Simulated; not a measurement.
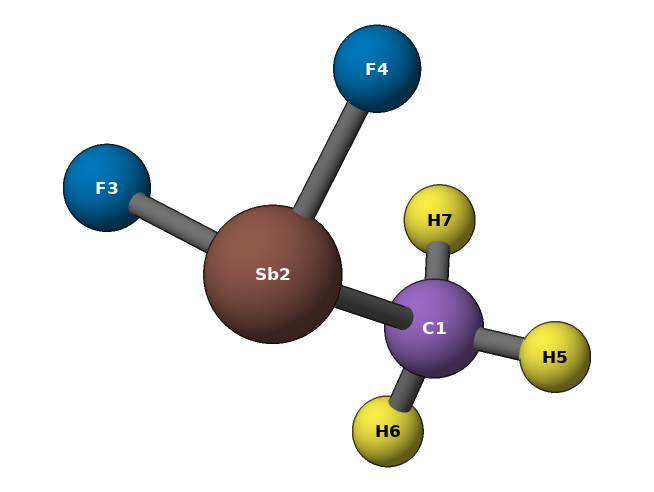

The questions are on Mulliken charges. The computed structure is the end point of a PBE-D4/def2-SVP optimisation. No frequency run is at hand to confirm it as a minimum. Properties computed with RKS PBE-D4/def2-SVP, core potentials on Sb.

> Which atom carries the highest charge (most positive or least negative)?

Sb2 (0.87 e).

> And the lowest?

F3, F4 (−0.39 e).

List the Mulliken charges.

```json
{"atom": "C1", "value (e)": "−0.33"}
{"atom": "Sb2", "value (e)": "0.87"}
{"atom": "F3", "value (e)": "−0.39"}
{"atom": "F4", "value (e)": "−0.39"}
{"atom": "H5", "value (e)": "0.07"}
{"atom": "H6", "value (e)": "0.07"}
{"atom": "H7", "value (e)": "0.09"}
```

Mulliken values depend strongly on the basis set and can even reverse the polarity of a bond.

The run behind this (7 atoms in its input) took 7 s of wall time on 2 threads (processor not recorded). The program was a development build.
